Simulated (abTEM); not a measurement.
# How PbI₂ diffracts electrons along [210]

PbI₂ (space group P3̄m1, No. 164), with a = 4.691 Å and c = 7.480 Å. A parallel beam of 200 keV electrons enters along [210]; the intensities behind ever thicker crystals come from a multislice simulation (abTEM) with the atoms at rest. Each diffracted beam stands for itself alone; its equivalents by symmetry are as strong.

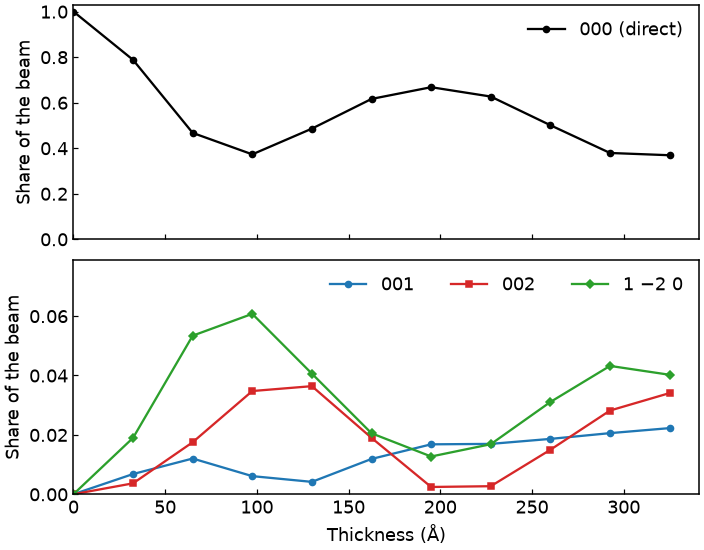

The direct beam falls to 37 % near 98 Å and is back at 67 % near 195 Å. This swing comes from repeated scattering: what leaves the direct beam returns to it further down. The strongest diffracted beam, 1 −2 0, reaches 6.1 % at 98 Å. The potential includes the change by bonding. With free atoms instead, the largest difference among the thicknesses shown is on 000 at 325 Å: 37.8 instead of 36.9 %.

The run (abTEM, diffraction pattern, PbI2) took 16 s on 1 thread of Intel Xeon at 2.80GHz (Skylake/Cascade Lake), shared host.
